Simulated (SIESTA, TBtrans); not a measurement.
# Green-function transport: hexatrienedithiolate between adatoms on two Ag(111) faces, 3 x 3 cell, part 2 of 3

A study of how the conductance of hexatrienedithiolate between adatoms on two Ag(111) faces, 3 x 3 cell changes with the level of theory. The current runs along the third cell vector; the first and last atoms are layers of the leads.

SIESTA 5.4.2 and TBtrans 5.4.2; PBE, numerical atomic orbitals (DZP), PseudoDojo norm-conserving files converted to PSML; other levels are named step by step (the session's first sound run).

So far. Step 2 (Bulk run of the lead): SIESTA lists orbital radii in bohr. The longest on the lead's atoms, 6.90 bohr, is 3.65 Å, so two such orbitals overlap up to 7.30 Å; the nearest atoms of layers two apart are 9.73 Å apart. The projectors of the pseudopotentials let the Hamiltonian reach a little farther than the overlap.

## (3) The junction at zero bias, case PBE, DZP

This step: PBE, numerical atomic orbitals (DZP), PseudoDojo norm-conserving files converted to PSML; periodic run of the junction (SIESTA 5.4.2).

The junction runs as a periodic cell, and its Hamiltonian is saved for the transmission.

The input, DEV.fdf:

```
SystemLabel DEV
NumberOfAtoms 88
NumberOfSpecies 4
%block ChemicalSpeciesLabel
  1 47 Ag
  2 16 S
  3 6 C
  4 1 H
%endblock ChemicalSpeciesLabel
LatticeConstant 1.0 Ang
%block LatticeVectors
  8.803479 0.000000 0.000000
  4.401740 7.624037 0.000000
  0.000000 0.000000 33.175989
%endblock LatticeVectors
AtomicCoordinatesFormat Ang
%block AtomicCoordinatesAndAtomicSpecies
  0.000000 0.000000 1.198002 1
  1.467247 2.541346 1.198002 1
  2.934493 5.082691 1.198002 1
  2.934493 0.000000 1.198002 1
  4.401740 2.541346 1.198002 1
  5.868986 5.082691 1.198002 1
  5.868986 0.000000 1.198002 1
  7.336233 2.541346 1.198002 1
  8.803479 5.082691 1.198002 1
  1.467247 0.847115 3.594005 1
  2.934493 3.388461 3.594005 1
  4.401740 5.929806 3.594005 1
  4.401740 0.847115 3.594005 1
  5.868986 3.388461 3.594005 1
  7.336233 5.929806 3.594005 1
  7.336233 0.847115 3.594005 1
  8.803479 3.388461 3.594005 1
  10.270726 5.929806 3.594005 1
  2.934493 1.694230 5.990009 1
  4.401740 4.235576 5.990009 1
  5.868986 6.776922 5.990009 1
  5.868986 1.694230 5.990009 1
  7.336233 4.235576 5.990009 1
  8.803479 6.776922 5.990009 1
  8.803479 1.694230 5.990009 1
  10.270726 4.235576 5.990009 1
  11.737973 6.776922 5.990009 1
  4.401740 2.541346 8.146412 1
  2.949859 1.703053 9.919202 2
  2.945930 1.700781 11.648853 3
  4.762160 2.749425 11.890685 4
  2.101844 1.213425 12.128580 4
  3.919906 2.263129 12.378030 3
  3.914988 2.260285 13.825695 3
  5.729361 3.307855 14.065973 4
  3.074149 1.774805 14.318008 4
  4.888522 2.822375 14.558286 3
  4.883604 2.819528 16.005951 3
  6.701671 3.869220 16.255406 4
  4.041348 2.333232 16.493294 4
  5.857582 3.381868 16.735131 3
  5.853653 3.379587 18.464781 2
  4.401740 2.541346 20.237569 1
  1.467247 0.847115 22.393972 1
  2.934493 3.388461 22.393972 1
  4.401740 5.929806 22.393972 1
  4.401740 0.847115 22.393972 1
  5.868986 3.388461 22.393972 1
  7.336233 5.929806 22.393972 1
  7.336233 0.847115 22.393972 1
  8.803479 3.388461 22.393972 1
  10.270726 5.929806 22.393972 1
  2.934493 1.694230 24.789976 1
  4.401740 4.235576 24.789976 1
  5.868986 6.776922 24.789976 1
  5.868986 1.694230 24.789976 1
  7.336233 4.235576 24.789976 1
  8.803479 6.776922 24.789976 1
  8.803479 1.694230 24.789976 1
  10.270726 4.235576 24.789976 1
  11.737973 6.776922 24.789976 1
  0.000000 0.000000 27.185980 1
  1.467247 2.541346 27.185980 1
  2.934493 5.082691 27.185980 1
  2.934493 0.000000 27.185980 1
  4.401740 2.541346 27.185980 1
  5.868986 5.082691 27.185980 1
  5.868986 0.000000 27.185980 1
  7.336233 2.541346 27.185980 1
  8.803479 5.082691 27.185980 1
  1.467247 0.847115 29.581983 1
  2.934493 3.388461 29.581983 1
  4.401740 5.929806 29.581983 1
  4.401740 0.847115 29.581983 1
  5.868986 3.388461 29.581983 1
  7.336233 5.929806 29.581983 1
  7.336233 0.847115 29.581983 1
  8.803479 3.388461 29.581983 1
  10.270726 5.929806 29.581983 1
  2.934493 1.694230 31.977987 1
  4.401740 4.235576 31.977987 1
  5.868986 6.776922 31.977987 1
  5.868986 1.694230 31.977987 1
  7.336233 4.235576 31.977987 1
  8.803479 6.776922 31.977987 1
  8.803479 1.694230 31.977987 1
  10.270726 4.235576 31.977987 1
  11.737973 6.776922 31.977987 1
%endblock AtomicCoordinatesAndAtomicSpecies
XC.Functional GGA
XC.Authors PBE
PAO.BasisSize DZP
PAO.EnergyShift 0.01 Ry
PAO.SplitNorm 0.15
Mesh.Cutoff 300 Ry
ElectronicTemperature 300 K
Spin non-polarized
MaxSCFIterations 200
SCF.MustConverge true
SCF.DM.Tolerance 0.0001
SCF.H.Tolerance 0.001 eV
SCF.Mixer.Method Pulay
SCF.Mixer.Weight 0.05
SCF.Mixer.History 10
WriteMullikenPop 1
%block kgrid.MonkhorstPack
  4 0 0 0.0
  0 4 0 0.0
  0 0 2 0.0
%endblock kgrid.MonkhorstPack
%block TS.Elecs
  Left
  Right
%endblock TS.Elecs
%block TS.Elec.Left
  HS ELEC.TSHS
  chemical-potential Left
  semi-inf-direction -A3
  electrode-position 1
  bulk false
  Eta 0.0001 eV
  Out-of-core true
  tbt.Out-of-core false
%endblock TS.Elec.Left
%block TS.Elec.Right
  HS ELEC.TSHS
  chemical-potential Right
  semi-inf-direction +A3
  electrode-position end -1
  bulk false
  Eta 0.0001 eV
  Out-of-core true
  tbt.Out-of-core false
%endblock TS.Elec.Right
%block TS.ChemPots
  Left
  Right
%endblock TS.ChemPots
%block TS.ChemPot.Left
  mu V/2
  contour.eq
    begin
      C-Left
      T-Left
    end
%endblock TS.ChemPot.Left
%block TS.Contour.C-Left
  part circle
  from -110.0 eV + V/2 to -10 kT + V/2
  points 40
  method g-legendre
%endblock TS.Contour.C-Left
%block TS.Contour.T-Left
  part tail
  from prev to inf
  points 10
  method g-fermi
%endblock TS.Contour.T-Left
%block TS.ChemPot.Right
  mu -V/2
  contour.eq
    begin
      C-Right
      T-Right
    end
%endblock TS.ChemPot.Right
%block TS.Contour.C-Right
  part circle
  from -110.0 eV - V/2 to -10 kT - V/2
  points 40
  method g-legendre
%endblock TS.Contour.C-Right
%block TS.Contour.T-Right
  part tail
  from prev to inf
  points 10
  method g-fermi
%endblock TS.Contour.T-Right
TS.Elecs.Neglect.Principal true
TS.Contours.Eq.Pole 2.5 eV
%block TS.Contours.nEq
  neq
%endblock TS.Contours.nEq
%block TS.Contour.nEq.neq
  part line
  from -|V|/2 - 5 kT to |V|/2 + 5 kT
  delta 0.02 eV
  method mid-rule
%endblock TS.Contour.nEq.neq
SaveElectrostaticPotential true
DM.UseSaveDM true
SolutionMethod diagon
TS.HS.Save true
```

Run with:

```bash
$ OMP_NUM_THREADS=1 mpirun -n 4 siesta DEV.fdf > dzp.scf0.out
```

The log of the run:

```text
[set-up: chosen lines alone; mixer, timer, moment and ruler lines and repeats of a warning are left out throughout]
                           *  WELCOME TO SIESTA  *
reinit: Reading from file DEV.fdf
reinit: System Label: DEV
Semicore shell(s) with  8 electrons included in the valence for Ag
# WARNING: This information might be incomplete!
siesta: System type = bulk
initatomlists: Number of atoms, orbitals, and projectors:     88  1540  1446
redata: Spin configuration                          = none
redata: Mesh Cutoff                                 =   300.0000 Ry
redata: Max. number of SCF Iter                     =      200
Total number of electrons:  1448.000000
siesta: k-grid: Number of k-points = 23
Attempting to read DM from file... Failed...
InitMesh: MESH = 80 x 80 x 360 = 2304000
InitMesh: Mesh cutoff (required, used) =   300.000   304.307 Ry
[...]
iscf     Eharris(eV)        E_KS(eV)     FreeEng(eV)     dDmax    Ef(eV) dHmax(eV)
   scf:    1  -310723.170953  -312747.810998  -312747.876071  1.914440 -0.710247 96.178585
   scf:    2  -307935.261973  -311988.691793  -311988.814090  1.218743 -2.036035132.804966
   scf:    3  -312911.407460  -313460.519248  -313460.653793  1.041597 -1.766478 35.357033
   scf:    4  -313680.138197  -313583.104848  -313583.222019  0.215169 -2.226409 18.255068
   scf:    5  -313733.734536  -313689.827412  -313689.902651  0.389960 -2.937968 12.260210
   scf:    6  -313739.312437  -313719.479220  -313719.565240  0.241610 -3.127740 10.986340
   scf:    7  -313733.639897  -313727.955003  -313728.046170  0.056082 -3.000168  5.397046
   scf:    8  -313711.106673  -313726.085290  -313726.173361  0.312116 -2.938058  8.370261
   scf:    9  -313710.294596  -313726.966245  -313727.050864  0.330038 -3.046161  7.245152
   scf:   10  -313707.208509  -313726.190472  -313726.274817  0.344142 -2.906469  8.841283
   scf:   11  -313726.730206  -313726.468675  -313726.553358  0.006003 -2.906206  8.496260
   scf:   12  -313732.086770  -313729.680562  -313729.768532  0.055269 -2.964831  4.835421
   scf:   13  -313731.804690  -313731.328123  -313731.423833  0.097275 -2.980812  0.826559
   scf:   14  -313731.112451  -313731.319880  -313731.415902  0.041188 -2.981069  0.873411
   scf:   15  -313731.319516  -313731.320099  -313731.416329  0.003297 -2.983363  0.881636
   scf:   16  -313731.393712  -313731.378946  -313731.475094  0.019251 -2.982135  0.131896
   scf:   17  -313731.373781  -313731.377090  -313731.473175  0.003781 -2.984578  0.243587
   scf:   18  -313731.205786  -313731.333403  -313731.428724  0.025318 -2.984733  0.827562
   scf:   19  -313731.334867  -313731.334147  -313731.429376  0.001705 -2.986593  0.816832
   scf:   20  -313731.398489  -313731.374375  -313731.469963  0.011771 -2.988295  0.346128
   scf:   21  -313731.380622  -313731.377688  -313731.473305  0.001776 -2.988674  0.272968
   scf:   22  -313731.385045  -313731.382782  -313731.478487  0.004933 -2.989723  0.076659
   scf:   23  -313731.383510  -313731.383287  -313731.478981  0.001854 -2.991545  0.014263
   scf:   24  -313731.383349  -313731.383331  -313731.479014  0.000588 -2.992085  0.005326
   scf:   25  -313731.383429  -313731.383390  -313731.479014  0.000672 -2.993224  0.014148
   scf:   26  -313731.383397  -313731.383400  -313731.479026  0.000339 -2.993352  0.002206
   scf:   27  -313731.383410  -313731.383405  -313731.479027  0.000094 -2.993432  0.001577
   scf:   28  -313731.383412  -313731.383409  -313731.479028  0.000093 -2.993519  0.001519
   scf:   29  -313731.383412  -313731.383410  -313731.479028  0.000080 -2.993645  0.001574
   scf:   30  -313731.383411  -313731.383410  -313731.479028  0.000011 -2.993648  0.001111
   scf:   31  -313731.383409  -313731.383410  -313731.479028  0.000021 -2.993622  0.000480
SCF Convergence by DM+H criterion
max |DM_out - DM_in|         :     0.0000209922
max |H_out - H_in|      (eV) :     0.0004800286
SCF cycle converged after 31 iterations
[...]
siesta: E_KS(eV) =          -313731.3834
[...]
Max    3.033452    constrained
[...]
[... cut ...]
[...]
siesta: Final energy (eV):
siesta:  Band Struct. =  -46146.142719
siesta:       Kinetic =  107648.106060
siesta:       Hartree = 1166184.152867
siesta:         Edftu =       0.000000
siesta:       Eso     =       0.000000
siesta:    Ext. field =       0.000000
siesta:         Exch. =  -44593.415356
siesta:         Corr. =   -2593.251416
siesta:     Bulk bias =       0.000000
siesta:   Exch.-corr. =  -47186.666772
siesta:  Ion-electron =-2446539.020455
siesta:       Ion-ion =  906162.044890
siesta:       Ekinion =       0.000000
siesta: D3 dispersion =       0.000000
siesta:         Total = -313731.383410
siesta:         Fermi =      -2.993622
[...]
WARNING: BASIS_ENTHALPY and BASIS_HARRIS_ENTHALPY files are deprecated. They will be removed in future releases.
[...]
dhscf: Vacuum level (max, mean) =    1.438723    1.159018 eV
[...]
Job completed
Job completed
```

It took 54 min on 4 MPI ranks of Arm Neoverse V1, shared host; peak memory 1.9 GiB.

Numbers from this step:

```yaml
free_energy: -313731.4790 eV
fermi_energy: -2.994 eV
orbitals: 1540
```

This run is periodic; the leads' self-energies come in only at the next step. The largest force on an atom between the electrode layers is 3.4 eV/Å, so this geometry lies far from its minimum at this level.

## (4) T(E) at 0 V, case PBE, DZP

This step: PBE, numerical atomic orbitals (DZP), PseudoDojo norm-conserving files converted to PSML; Hamiltonian of the periodic cell between leads' self-energies (TBtrans 5.4.2).

T(E) comes from the Green function of the saved Hamiltonian with both leads attached, energy by energy.

The input, TBT.fdf:

```
TS.Voltage 0 eV
TBT.HS DEV.TSHS
%block TBT.k
  4 0 0 0.0
  0 4 0 0.0
  0 0 1 0.0
%endblock TBT.k
%block TBT.Contour.line
  from -1.02 eV to 1.02 eV
  delta 0.04 eV
  method mid-rule
%endblock TBT.Contour.line
TBT.T.Bulk true
TBT.DOS.Gf true
TBT.T.Eig 3
TBT.Elecs.Eta 0.0001 eV
%include DEV.fdf
```

Run with:

```bash
$ OMP_NUM_THREADS=1 mpirun -n 4 tbtrans TBT.fdf > dzp.tbt0.out
```

The log of the run:

```text
[set-up: chosen lines alone; mixer, timer, moment and ruler lines and repeats of a warning are left out throughout]
                           *  WELCOME TO TBtrans  *
reinit: Reading from file TBT.fdf
reinit: System Label: DEV
tbt: Number of transport k-points = 10
tbt: Electronic temperature (reference)             =  300.0000 K
tbt: No applied bias
tbt:           >> Electrodes <<
tbt: >> Left
tbt:   Chemical shift                               =    0.000000 eV
tbt:   Electronic temperature                       =  300.000000 K
tbt:   Electrode self-energy imaginary Eta          =  0.1000E-03 eV
tbt: >> Right
tbt:   Chemical shift                               =    0.000000 eV
tbt:   Electronic temperature                       =  300.000000 K
tbt:   Electrode self-energy imaginary Eta          =  0.1000E-03 eV
ts:              >> TBtrans contour <<
 Left principal cell is perfect!
 Right principal cell is perfect!
Region (34): [A]-device
  [ 28 -- 61 ]
  [ 1 -- 27 ]
  [ 28 -- 33 ]
  [ 62 -- 88 ]
  [ 43 -- 61 ]
Region (3): [TRI] device region
tbt: [memory] sum of electrode and sparse: 59.446 MB
tbt: Estimated file size of DEV.TBT.nc: 3.022 MB
[...]
Currents (ensure entire Fermi function window):
Left -> Right, V [V] / I [A]:  0.00000     V /  0.00000     A
Left -> Right, V [V] / P [W]:  0.00000     V /  0.00000     W
```

It took 31 min on 4 MPI ranks; peak memory 0.68 GiB.

Numbers from this step:

```
transmission at the Fermi level : 0.9585
open channels of the lead       : 7.685
conductance                     : 0.6174 G₀
```

One spin. The transmission by energy, zero at the Fermi level:

| energy (eV) | transmission |
| --- | --- |
| -1.000 | 0.140 |
| -0.800 | 0.0179 |
| -0.600 | 0.0115 |
| -0.400 | 0.0162 |
| -0.200 | 0.0551 |
| 0.000 | 0.959 |
| 0.200 | 0.0445 |
| 0.400 | 0.0134 |
| 0.600 | 0.00672 |
| 0.800 | 0.00507 |
| 1.000 | 0.00506 |

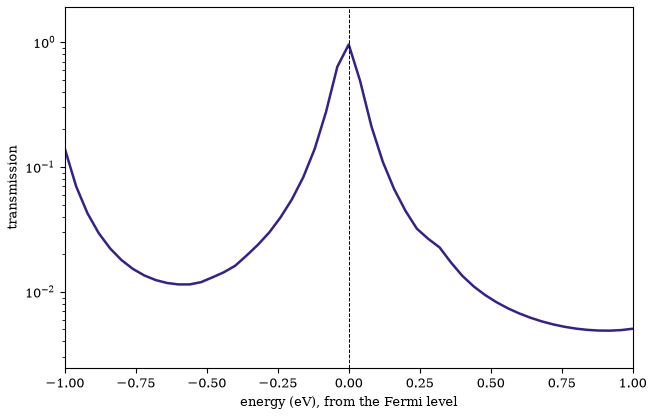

Transmission against energy.

At the mean Fermi level; k in fractions of b1, b2. Transmission by k:

| k1 | k2 | weight | t |
| --- | --- | --- | --- |
| -0.25 | -7.67e-18 | 0.125 | 0.9964 |
| 0 | 0 | 0.0625 | 0.9894 |
| 0.5 | 1.53e-17 | 0.0625 | 0.8473 |
| -0.25 | 0.25 | 0.125 | 0.8589 |
| 0 | 0.25 | 0.125 | 0.9964 |
| 0.25 | 0.25 | 0.125 | 0.9952 |
| 0.5 | 0.25 | 0.125 | 0.9898 |
| -0.25 | 0.5 | 0.125 | 0.9898 |
| 0 | 0.5 | 0.0625 | 0.8473 |
| 0.5 | 0.5 | 0.0625 | 0.9991 |

One spin. Open channels of the lead against energy, zero at the Fermi level:

| energy (eV) | open channels of the lead |
| --- | --- |
| -1.000 | 5.69 |
| -0.880 | 5.69 |
| -0.760 | 5.69 |
| -0.640 | 5.69 |
| -0.520 | 6.06 |
| -0.400 | 6.81 |
| -0.280 | 7.56 |
| -0.160 | 7.68 |
| -0.040 | 7.69 |
| 0.000 | 7.69 |
| 0.040 | 7.69 |
| 0.160 | 7.69 |
| 0.280 | 7.31 |
| 0.400 | 7.31 |
| 0.520 | 7.31 |
| 0.640 | 7.31 |
| 0.760 | 7.31 |
| 0.880 | 7.31 |
| 1.000 | 7.31 |

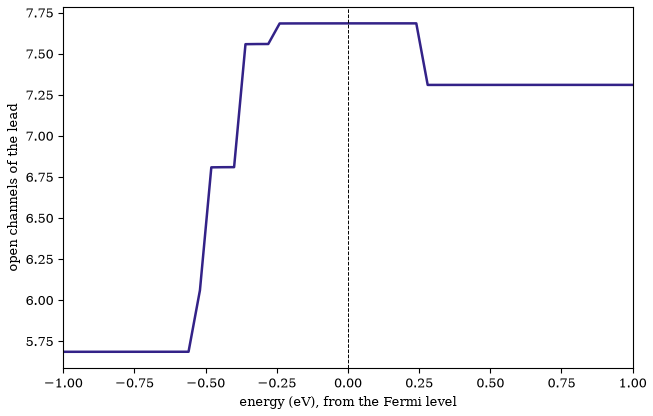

Open channels of the lead against energy.

Table of eigenchannel transmission by energy, zero at the Fermi level:

| energy (eV) | channel 1 | channel 2 |
| --- | --- | --- |
| -1.000 | 0.125 | 0.0159 |
| -0.800 | 0.0173 | 6.3e-4 |
| -0.600 | 0.0114 | 9.3e-5 |
| -0.400 | 0.0161 | 2.7e-5 |
| -0.200 | 0.0551 | 1.4e-5 |
| 0.000 | 0.959 | 5.8e-6 |
| 0.200 | 0.0445 | 6.5e-6 |
| 0.400 | 0.0134 | 9.2e-6 |
| 0.600 | 0.00671 | 8.9e-6 |
| 0.800 | 0.00506 | 1.1e-5 |
| 1.000 | 0.00505 | 1.5e-5 |

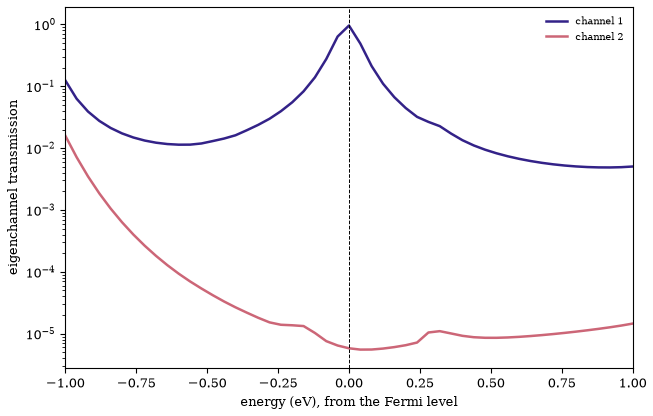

Eigenchannel transmission, plotted against energy.

The conductance is 0.617 G0. That is a thermal mean; T at the Fermi level itself gives 0.959 G0, and T(E) is not smooth near it. At the Fermi level one eigenchannel carries it, with T = 0.96 (means over the transverse mesh). By hand: With G0 = 2e²/h = 77.48 µS, G = 0.617 × 77.48 µS = 47.8 µS, a resistance of 20.9 kΩ a cell.

(Part 2 of 3 ends here.)

[Logs are printed without paths, hosts, clocks, repeated set-up lines and the standing remarks that a program may print on its own settings, such as how far it seeks lower states.]

[Hosts, paths, dates, database ids (printed as entryN), source tags and the programs' standing remarks are cut or masked in the printed files.]

[The hand estimate by Mott's formula is printed only where it lies within 25 % of the full integral.]
